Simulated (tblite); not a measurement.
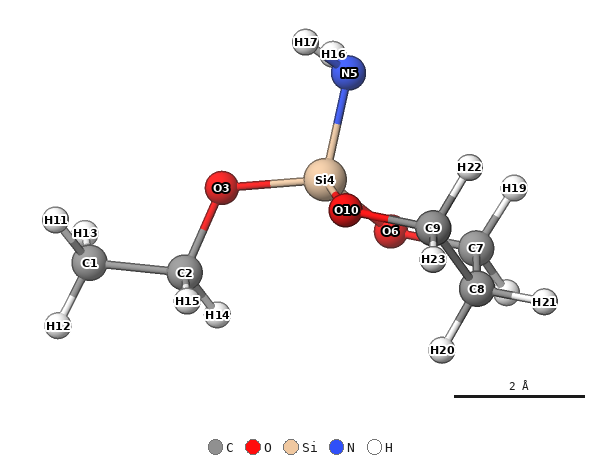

Figure 1. The input geometry (ball-and-stick view, seen at a tilt; atoms are numbered from 1 in the order of the input). Bond lengths as drawn: C–C 1.53 Å, C–H 1.08 to 1.11 Å, C–O 1.42 to 1.43 Å, H–N 1.01 Å, N–Si 1.69 Å and O–Si 1.64 to 1.65 Å.

**Geometry relaxation, with input and output: C5H13NO3Si**

- system: C5H13NO3Si
- method: GFN2-xTB geometry optimisation, gas phase (tblite 0.8.0)

**Input**
```
{"job": {"kind": "relax", "xc": "GFN2-xTB", "basis": "xTB"}, "charge": 0, "multiplicity": 1}
C      3.586100     0.872300     0.709000
C      2.137800     0.838000     0.204300
O      1.542800    -0.353100     0.718000
Si    -0.033900    -0.642600     0.320300
N     -0.429000    -2.100600     1.077500
O     -0.288200    -0.829200    -1.290800
C     -1.624300    -0.708000    -1.759400
C     -2.323300     0.550500    -1.231700
C     -2.365300     0.538100     0.296400
O     -1.077000     0.497200     0.889200
H      3.604400     0.866200     1.802800
H      4.085100     1.768600     0.350200
H      4.123600    -0.006400     0.379600
H      2.145800     0.833300    -0.886000
H      1.608700     1.732400     0.576600
H      0.246300    -2.780700     0.755800
H     -0.228000    -1.975400     2.061900
H     -1.586100    -0.678000    -2.850200
H     -2.189500    -1.612600    -1.485800
H     -1.768300     1.430800    -1.567100
H     -3.348600     0.610100    -1.636100
H     -2.975700    -0.292800     0.671600
H     -2.848200     1.468700     0.656000
```

The first line tells a small driver script what to run in tblite; the rest is the geometry in Å.

Launched with:
```bash
OMP_NUM_THREADS=1 python <driver script> task.json out
```

**Log**
```
step      E/eV     max force
  0    -934.21508    1.784
  1    -934.31799    1.111
  2    -934.38091    0.665
  3    -934.42680    0.534
  4    -934.44796    0.372
  5    -934.46605    0.361
  6    -934.47984    0.323
  7    -934.49080    0.281
  8    -934.49903    0.195
  9    -934.50635    0.188
 10    -934.51197    0.178
 11    -934.51596    0.138
 12    -934.51887    0.119
 13    -934.52117    0.105
 14    -934.52307    0.110
 15    -934.52478    0.113
 16    -934.52640    0.109
 17    -934.52775    0.091
 18    -934.52857    0.082
 19    -934.52897    0.067
 20    -934.52922    0.054
 21    -934.52946    0.041
 22    -934.52968    0.034
 23    -934.52986    0.035
 24    -934.53002    0.041
 25    -934.53017    0.043
 26    -934.53034    0.038
 27    -934.53050    0.030
 28    -934.53064    0.021
 29    -934.53074    0.021
 30    -934.53081    0.017
 31    -934.53086    0.013
 32    -934.53089    0.011
 33    -934.53092    0.012
 34    -934.53095    0.013
 35    -934.53098    0.018
 36    -934.53103    0.019
 37    -934.53108    0.016
 38    -934.53113    0.014
 39    -934.53116    0.017
 40    -934.53119    0.019
 41    -934.53123    0.018
 42    -934.53127    0.018
 43    -934.53131    0.017
 44    -934.53133    0.009
```

**Trajectory as extended XYZ (Å, eV, eV/Å), 10 of the 45 frames kept, from step=0 to step=44**
```
23
Properties=species:S:1:pos:R:3:forces:R:3 step=0 energy=-934.21508
C     3.5861    0.8723    0.7090   -0.2130   0.1520   0.2750
C     2.1378    0.8380    0.2043    0.8800  -0.0820   0.7300
O     1.5428   -0.3531    0.7180   -1.1550   0.9190  -1.0020
Si   -0.0339   -0.6426    0.3203    0.4260   1.1870  -0.4440
N    -0.4290   -2.1006    1.0775    0.4090  -1.1030   0.8560
O    -0.2882   -0.8292   -1.2908   -0.3490   0.3090  -0.0240
C    -1.6243   -0.7080   -1.7594    0.0280  -0.0320  -0.0180
C    -2.3233    0.5505   -1.2317   -0.0620  -0.2640   0.0210
C    -2.3653    0.5381    0.2964   -0.1910   0.6290   0.2830
O    -1.0770    0.4972    0.8892   -0.1130  -0.0590  -0.4860
H     3.6044    0.8662    1.8028   -0.0820   0.0760  -0.2030
H     4.0851    1.7686    0.3502    0.0140  -0.0320  -0.0110
H     4.1236   -0.0064    0.3796    0.0420  -0.1030  -0.1760
H     2.1458    0.8333   -0.8860   -0.2140  -0.0610  -0.0300
H     1.6087    1.7324    0.5766   -0.0030  -0.3670  -0.1690
H     0.2463   -2.7807    0.7558   -0.2510  -0.5080   0.0780
H    -0.2280   -1.9754    2.0619   -0.3300  -0.3860   0.2010
H    -1.5861   -0.6780   -2.8502    0.1740   0.0600  -0.1020
H    -2.1895   -1.6126   -1.4858    0.1110   0.1890   0.1850
H    -1.7683    1.4308   -1.5671    0.0170  -0.0860   0.0640
H    -3.3486    0.6101   -1.6361    0.3950  -0.0940   0.1930
H    -2.9757   -0.2928    0.6716    0.2200  -0.1300  -0.1370
H    -2.8482    1.4687    0.6560    0.2490  -0.2140  -0.0830
23
Properties=species:S:1:pos:R:3:forces:R:3 step=5 energy=-934.46605
C     3.5982    0.8685    0.7228   -0.1470   0.0200  -0.0240
C     2.1695    0.8577    0.2067   -0.1200   0.0030   0.0140
O     1.4703   -0.2791    0.6471    0.1010  -0.1200   0.0990
Si   -0.0635   -0.6312    0.3052    0.1610   0.0730   0.0280
N    -0.3722   -2.1217    1.1097    0.0080  -0.1940   0.1230
O    -0.3065   -0.7957   -1.3013    0.0420  -0.0350   0.0190
C    -1.6293   -0.7025   -1.7662    0.0190  -0.0020   0.0070
C    -2.3216    0.5438   -1.2268   -0.0840   0.0510  -0.0900
C    -2.3744    0.5556    0.2955   -0.0030   0.0690   0.0310
O    -1.0868    0.5172    0.8546    0.0560  -0.0210   0.0410
H     3.6015    0.8750    1.8102    0.0320  -0.0270  -0.0480
H     4.0894    1.7646    0.3524    0.0720  -0.0300   0.0470
H     4.1279   -0.0096    0.3664    0.0270  -0.0120   0.0380
H     2.1439    0.8417   -0.8796    0.1510   0.1800  -0.2740
H     1.6167    1.7236    0.5654    0.0630   0.3320  -0.0030
H     0.2251   -2.8638    0.7752   -0.1070  -0.1230   0.1380
H    -0.2612   -2.0385    2.1099   -0.0600  -0.2120  -0.0040
H    -1.5694   -0.6703   -2.8585   -0.0640   0.0040  -0.0070
H    -2.1809   -1.5994   -1.4609   -0.0040   0.0140  -0.0030
H    -1.7631    1.4178   -1.5586    0.0650   0.0740  -0.0230
H    -3.3306    0.5974   -1.6238   -0.1490   0.0140  -0.0650
H    -2.9497   -0.3038    0.6573   -0.0090  -0.0130  -0.0010
H    -2.8382    1.4796    0.6591   -0.0490  -0.0460  -0.0430
23
Properties=species:S:1:pos:R:3:forces:R:3 step=10 energy=-934.51197
C     3.5875    0.8709    0.7179    0.1540   0.0300   0.0040
C     2.1649    0.8849    0.1901    0.0760   0.0980  -0.0720
O     1.4801   -0.2588    0.6371    0.0120   0.0790  -0.0360
Si   -0.0503   -0.6449    0.3202   -0.0710  -0.1530   0.0560
N    -0.3566   -2.1488    1.1308   -0.0190   0.0610  -0.0430
O    -0.3077   -0.7935   -1.2914   -0.0110  -0.0540   0.0370
C    -1.6295   -0.6956   -1.7649   -0.0150   0.0010   0.0240
C    -2.3313    0.5548   -1.2372    0.0650  -0.0080   0.0290
C    -2.3730    0.5610    0.2904    0.0200  -0.0740  -0.0410
O    -1.0816    0.5136    0.8483   -0.0110  -0.0480   0.0340
H     3.6004    0.8694    1.8025   -0.0840  -0.0110   0.0730
H     4.1063    1.7554    0.3648    0.0720   0.0840  -0.0250
H     4.1230   -0.0083    0.3724   -0.0590  -0.0580  -0.0440
H     2.1735    0.8916   -0.9077   -0.0320   0.0360   0.0790
H     1.6417    1.7802    0.5476    0.0100  -0.0370  -0.0590
H     0.1937   -2.9320    0.8124   -0.0420   0.0160  -0.0330
H    -0.2900   -2.1141    2.1367   -0.0470   0.0120  -0.0140
H    -1.5791   -0.6688   -2.8595    0.0290  -0.0120   0.0490
H    -2.1799   -1.5905   -1.4545   -0.0470  -0.0060  -0.0100
H    -1.7584    1.4261   -1.5632   -0.0880   0.0040  -0.0320
H    -3.3479    0.6010   -1.6339    0.1040   0.0420   0.0150
H    -2.9415   -0.3040    0.6499   -0.0430  -0.0050  -0.0140
H    -2.8490    1.4772    0.6534    0.0290   0.0010   0.0230
23
Properties=species:S:1:pos:R:3:forces:R:3 step=15 energy=-934.52478
C     3.6020    0.8801    0.7172   -0.0940  -0.0050  -0.0240
C     2.1772    0.9069    0.1802   -0.0180   0.0070  -0.0010
O     1.4837   -0.2381    0.6264    0.0040   0.0350  -0.0220
Si   -0.0461   -0.6579    0.3300    0.0390   0.0710  -0.0220
N    -0.3611   -2.1571    1.1349   -0.0080   0.0090  -0.0080
O    -0.3107   -0.8124   -1.2796   -0.0100  -0.0510   0.0030
C    -1.6290   -0.6989   -1.7582    0.0040  -0.0120  -0.0040
C    -2.3228    0.5561   -1.2355    0.0000  -0.0010   0.0090
C    -2.3697    0.5532    0.2902   -0.0080   0.0110   0.0220
O    -1.0836    0.4954    0.8584   -0.0250  -0.0350   0.0300
H     3.5843    0.8663    1.8056    0.0310   0.0190  -0.0790
H     4.1333    1.7646    0.3689    0.0100  -0.0940   0.0620
H     4.1098   -0.0161    0.3660   -0.0010   0.0740   0.0220
H     2.1803    0.9177   -0.9148    0.0180  -0.0030  -0.0050
H     1.6518    1.8010    0.5321    0.0150   0.0060   0.0090
H     0.1725   -2.9494    0.8133   -0.0160   0.0010  -0.0300
H    -0.3126   -2.1331    2.1414   -0.0270   0.0180   0.0010
H    -1.5728   -0.6718   -2.8508    0.0390  -0.0160  -0.0150
H    -2.1938   -1.5884   -1.4547   -0.0230   0.0140   0.0060
H    -1.7693    1.4345   -1.5720    0.0610  -0.0160   0.0310
H    -3.3357    0.6101   -1.6348   -0.0120  -0.0320   0.0150
H    -2.9515   -0.3072    0.6421   -0.0090  -0.0020  -0.0280
H    -2.8411    1.4714    0.6558    0.0280   0.0010   0.0270
23
Properties=species:S:1:pos:R:3:forces:R:3 step=20 energy=-934.52922
C     3.5976    0.8829    0.7138    0.0180  -0.0010   0.0100
C     2.1774    0.9191    0.1729   -0.0020  -0.0020   0.0040
O     1.4840   -0.2248    0.6186   -0.0060  -0.0090   0.0030
Si   -0.0429   -0.6566    0.3309   -0.0030   0.0080  -0.0050
N    -0.3620   -2.1545    1.1333   -0.0080  -0.0080   0.0000
O    -0.3134   -0.8305   -1.2746    0.0030   0.0070  -0.0040
C    -1.6284   -0.7030   -1.7562    0.0040  -0.0060   0.0010
C    -2.3168    0.5558   -1.2329    0.0060  -0.0060   0.0030
C    -2.3694    0.5499    0.2932    0.0000   0.0020   0.0080
O    -1.0888    0.4821    0.8701    0.0040   0.0080  -0.0020
H     3.5810    0.8684    1.7995   -0.0100  -0.0090   0.0240
H     4.1487    1.7569    0.3793   -0.0060   0.0300  -0.0200
H     4.1050   -0.0112    0.3644    0.0030  -0.0300  -0.0060
H     2.1856    0.9284   -0.9214   -0.0030   0.0150  -0.0240
H     1.6563    1.8138    0.5278   -0.0080   0.0250  -0.0080
H     0.1586   -2.9531    0.8070   -0.0050   0.0030  -0.0010
H    -0.3283   -2.1358    2.1403   -0.0030   0.0020  -0.0070
H    -1.5614   -0.6768   -2.8487   -0.0100  -0.0060   0.0000
H    -2.2055   -1.5852   -1.4542   -0.0020  -0.0040  -0.0100
H    -1.7601    1.4328   -1.5676    0.0440  -0.0170   0.0260
H    -3.3305    0.6073   -1.6309    0.0050   0.0000   0.0020
H    -2.9594   -0.3094    0.6335   -0.0090   0.0040   0.0060
H    -2.8320    1.4704    0.6639   -0.0100  -0.0080   0.0000
23
Properties=species:S:1:pos:R:3:forces:R:3 step=24 energy=-934.53002
C     3.5986    0.8830    0.7141   -0.0160   0.0040  -0.0090
C     2.1777    0.9226    0.1711   -0.0010   0.0010  -0.0040
O     1.4836   -0.2215    0.6167   -0.0020   0.0080  -0.0030
Si   -0.0428   -0.6558    0.3307   -0.0060  -0.0020  -0.0010
N    -0.3646   -2.1539    1.1317   -0.0030   0.0030  -0.0030
O    -0.3135   -0.8326   -1.2743    0.0060   0.0000  -0.0100
C    -1.6281   -0.7049   -1.7559   -0.0040  -0.0090   0.0020
C    -2.3137    0.5543   -1.2310    0.0090  -0.0020   0.0070
C    -2.3696    0.5491    0.2948   -0.0050  -0.0100   0.0040
O    -1.0894    0.4811    0.8718   -0.0010   0.0080   0.0060
H     3.5789    0.8668    1.8009    0.0010   0.0000  -0.0200
H     4.1486    1.7587    0.3784   -0.0050  -0.0150   0.0060
H     4.1036   -0.0139    0.3641   -0.0110   0.0200   0.0070
H     2.1859    0.9338   -0.9245    0.0050   0.0010   0.0150
H     1.6567    1.8195    0.5242    0.0120  -0.0110  -0.0030
H     0.1547   -2.9532    0.8053    0.0000  -0.0030  -0.0030
H    -0.3321   -2.1356    2.1385   -0.0020   0.0000   0.0040
H    -1.5615   -0.6795   -2.8485   -0.0080   0.0080   0.0020
H    -2.2080   -1.5857   -1.4563    0.0050  -0.0210   0.0070
H    -1.7467    1.4269   -1.5594    0.0040   0.0000   0.0010
H    -3.3271    0.6072   -1.6297    0.0210   0.0330  -0.0130
H    -2.9627   -0.3086    0.6334    0.0020  -0.0130   0.0170
H    -2.8332    1.4690    0.6659   -0.0030   0.0010  -0.0100
23
Properties=species:S:1:pos:R:3:forces:R:3 step=29 energy=-934.53074
C     3.5960    0.8840    0.7126    0.0050  -0.0010   0.0050
C     2.1768    0.9254    0.1688   -0.0030  -0.0010   0.0040
O     1.4812   -0.2174    0.6140    0.0010  -0.0050   0.0020
Si   -0.0444   -0.6550    0.3297    0.0070   0.0100  -0.0020
N    -0.3674   -2.1529    1.1298    0.0010  -0.0060   0.0050
O    -0.3127   -0.8346   -1.2757   -0.0060  -0.0070   0.0060
C    -1.6287   -0.7093   -1.7547    0.0010   0.0040   0.0020
C    -2.3084    0.5518   -1.2275   -0.0090   0.0040  -0.0060
C    -2.3710    0.5460    0.2977    0.0010   0.0040  -0.0020
O    -1.0903    0.4814    0.8744   -0.0040  -0.0120   0.0000
H     3.5764    0.8659    1.7986   -0.0060   0.0090   0.0110
H     4.1474    1.7582    0.3783    0.0070   0.0080  -0.0010
H     4.1000   -0.0128    0.3641    0.0060  -0.0110  -0.0150
H     2.1874    0.9385   -0.9258   -0.0050  -0.0100  -0.0180
H     1.6591    1.8234    0.5212   -0.0160   0.0090   0.0100
H     0.1503   -2.9532    0.8033   -0.0010   0.0000  -0.0020
H    -0.3361   -2.1354    2.1367   -0.0010   0.0000   0.0010
H    -1.5651   -0.6798   -2.8474   -0.0020  -0.0060   0.0010
H    -2.2069   -1.5922   -1.4557    0.0100   0.0080   0.0070
H    -1.7315    1.4203   -1.5502    0.0100  -0.0010   0.0050
H    -3.3172    0.6191   -1.6336   -0.0100   0.0120  -0.0110
H    -2.9636   -0.3116    0.6391    0.0120   0.0010  -0.0040
H    -2.8361    1.4672    0.6642    0.0000  -0.0080   0.0010
23
Properties=species:S:1:pos:R:3:forces:R:3 step=34 energy=-934.53095
C     3.5959    0.8844    0.7123   -0.0020   0.0040  -0.0040
C     2.1763    0.9266    0.1682   -0.0040  -0.0030  -0.0020
O     1.4816   -0.2168    0.6139   -0.0020  -0.0030   0.0020
Si   -0.0439   -0.6546    0.3298   -0.0040  -0.0110   0.0040
N    -0.3679   -2.1530    1.1298    0.0050   0.0060  -0.0020
O    -0.3131   -0.8361   -1.2753   -0.0010   0.0090   0.0030
C    -1.6291   -0.7097   -1.7541   -0.0010   0.0010   0.0010
C    -2.3078    0.5525   -1.2277    0.0080   0.0010   0.0000
C    -2.3713    0.5451    0.2977    0.0010  -0.0030  -0.0030
O    -1.0910    0.4800    0.8753    0.0040   0.0020  -0.0070
H     3.5747    0.8674    1.7986    0.0020  -0.0020  -0.0050
H     4.1484    1.7586    0.3785    0.0010   0.0010  -0.0010
H     4.0993   -0.0128    0.3620   -0.0030   0.0070   0.0040
H     2.1863    0.9377   -0.9273   -0.0040   0.0010   0.0080
H     1.6572    1.8243    0.5215    0.0010  -0.0070  -0.0050
H     0.1491   -2.9534    0.8023   -0.0020   0.0020   0.0050
H    -0.3374   -2.1355    2.1368    0.0020  -0.0040  -0.0040
H    -1.5663   -0.6816   -2.8468    0.0000  -0.0060   0.0010
H    -2.2056   -1.5927   -1.4534   -0.0080   0.0050   0.0050
H    -1.7251    1.4187   -1.5467    0.0000   0.0010   0.0000
H    -3.3157    0.6255   -1.6369    0.0120   0.0030   0.0030
H    -2.9621   -0.3132    0.6392   -0.0030  -0.0050  -0.0100
H    -2.8370    1.4655    0.6645   -0.0030   0.0000   0.0060
23
Properties=species:S:1:pos:R:3:forces:R:3 step=39 energy=-934.53116
C     3.5948    0.8867    0.7105   -0.0030  -0.0040   0.0020
C     2.1745    0.9262    0.1677    0.0000   0.0010   0.0000
O     1.4820   -0.2182    0.6153   -0.0020   0.0020  -0.0030
Si   -0.0436   -0.6556    0.3306   -0.0010   0.0050  -0.0020
N    -0.3674   -2.1533    1.1303   -0.0060  -0.0070   0.0010
O    -0.3133   -0.8347   -1.2746    0.0030  -0.0120  -0.0030
C    -1.6298   -0.7097   -1.7527    0.0030   0.0020   0.0030
C    -2.3044    0.5553   -1.2283    0.0040   0.0040   0.0010
C    -2.3714    0.5437    0.2967    0.0030   0.0020   0.0010
O    -1.0909    0.4798    0.8743   -0.0030  -0.0020   0.0120
H     3.5734    0.8688    1.7966    0.0030   0.0010   0.0020
H     4.1492    1.7603    0.3779   -0.0160   0.0010  -0.0060
H     4.0977   -0.0106    0.3606    0.0050  -0.0020   0.0000
H     2.1824    0.9366   -0.9273    0.0020  -0.0020  -0.0060
H     1.6539    1.8227    0.5203   -0.0020   0.0040   0.0030
H     0.1479   -2.9545    0.8026    0.0040  -0.0040   0.0000
H    -0.3379   -2.1373    2.1372    0.0020   0.0010   0.0030
H    -1.5679   -0.6871   -2.8456   -0.0020   0.0010   0.0040
H    -2.2082   -1.5899   -1.4471    0.0000   0.0050   0.0020
H    -1.7157    1.4188   -1.5429    0.0010   0.0060  -0.0050
H    -3.3100    0.6349   -1.6408    0.0020   0.0000   0.0010
H    -2.9611   -0.3175    0.6336    0.0040   0.0020  -0.0050
H    -2.8391    1.4617    0.6676   -0.0010  -0.0050  -0.0040
23
Properties=species:S:1:pos:R:3:forces:R:3 step=44 energy=-934.53133
C     3.5929    0.8873    0.7094    0.0000   0.0020  -0.0020
C     2.1725    0.9258    0.1672   -0.0020  -0.0040   0.0020
O     1.4811   -0.2186    0.6156   -0.0020  -0.0040   0.0010
Si   -0.0442   -0.6567    0.3313   -0.0020  -0.0080   0.0040
N    -0.3685   -2.1550    1.1306    0.0030  -0.0010   0.0020
O    -0.3126   -0.8374   -1.2741   -0.0040   0.0000   0.0060
C    -1.6292   -0.7090   -1.7509   -0.0010  -0.0010  -0.0030
C    -2.2995    0.5589   -1.2286    0.0000   0.0010  -0.0020
C    -2.3702    0.5431    0.2960   -0.0010   0.0010   0.0000
O    -1.0914    0.4781    0.8769    0.0000  -0.0050  -0.0030
H     3.5735    0.8702    1.7957   -0.0020   0.0020  -0.0020
H     4.1438    1.7621    0.3748   -0.0010   0.0040  -0.0030
H     4.0978   -0.0091    0.3597   -0.0020   0.0020  -0.0020
H     2.1800    0.9354   -0.9282    0.0010   0.0020   0.0040
H     1.6514    1.8223    0.5200    0.0040  -0.0010  -0.0020
H     0.1478   -2.9558    0.8031    0.0000   0.0010  -0.0010
H    -0.3372   -2.1385    2.1376    0.0000   0.0000   0.0000
H    -1.5696   -0.6909   -2.8438    0.0040   0.0050  -0.0050
H    -2.2106   -1.5857   -1.4413    0.0000  -0.0010   0.0000
H    -1.7078    1.4210   -1.5418    0.0040   0.0000   0.0020
H    -3.3039    0.6421   -1.6432   -0.0010  -0.0010   0.0000
H    -2.9595   -0.3204    0.6271   -0.0010  -0.0010   0.0010
H    -2.8413    1.4580    0.6691    0.0030   0.0080   0.0000
```

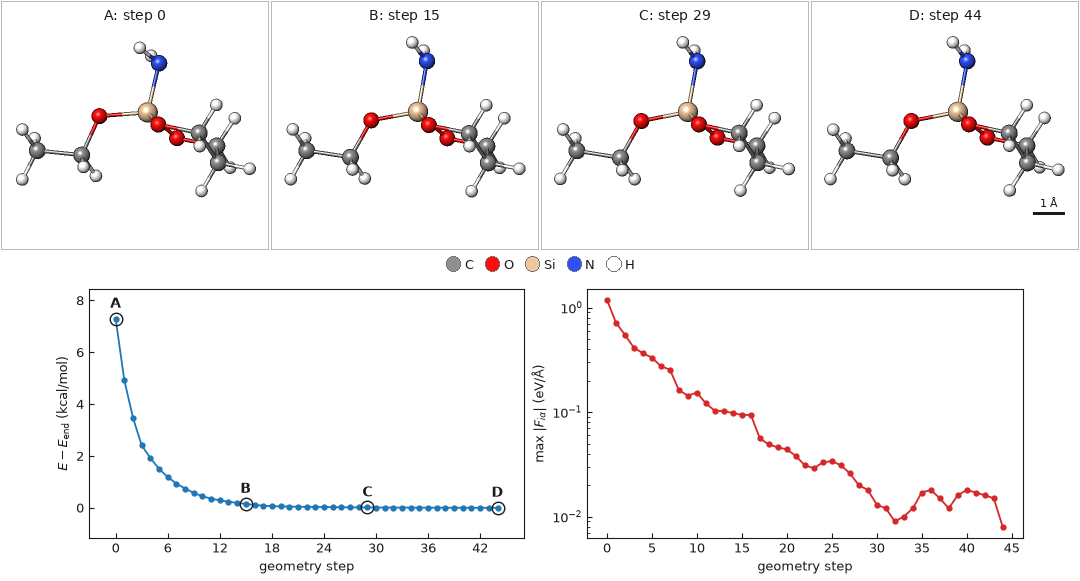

Figure 2. Frames of the relaxation (ball-and-stick view, seen at a tilt) above the curves, on which the letters mark them (steps are counted from 0).

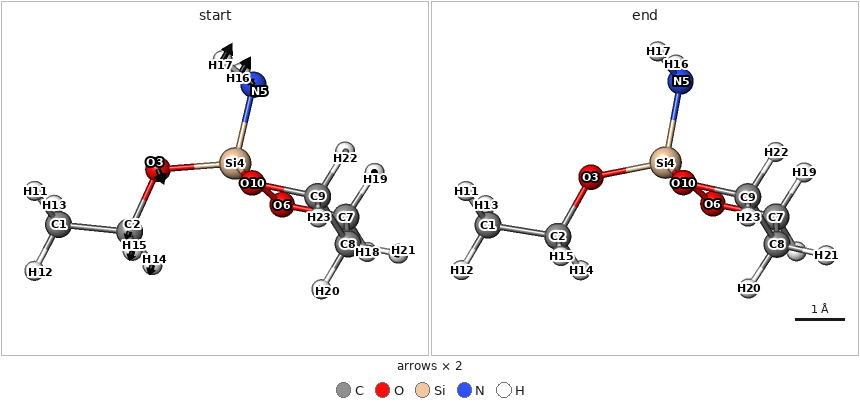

Figure 3. Before (left) and after (right) the relaxation, at one scale (ball-and-stick view, seen at a tilt). The black arrows give the displacements, magnified 2 times. Over 44 geometry steps the energy falls by 7.29 kcal/mol. Largest force component: 1.2 eV/Å at the start, 0.008 eV/Å at the end. The largest moves after the best rigid fit, 0.21 Å, are those of H16 and H17. Largest moves by element: H 0.21 Å, O 0.18 Å, C 0.10 Å, N 0.10 Å, Si 0.02 Å. Among the contacts that change: O3–Si4 1.652 → 1.612 Å, Si4–N5 1.690 → 1.729 Å, C2–O3 1.427 → 1.410 Å, C8–H21 1.104 → 1.090 Å. Among the angles that change: C2–O3–Si4 117.2° → 128.9°, Si4–N5–H16 106.4° → 116.3°, O3–Si4–N5 105.5° → 109.4°. (Atoms are counted from 1 in the order of the input.)

**Results in brief**

- outcome: converged
- total energy: −934.5313 eV
- hardware: 1 CPU thread, shared host
- wall time: 3.6 s
- peak memory: 0.18 GiB

Hardware used: one thread of Intel Xeon at 2.5 GHz. The machine was shared with other jobs.
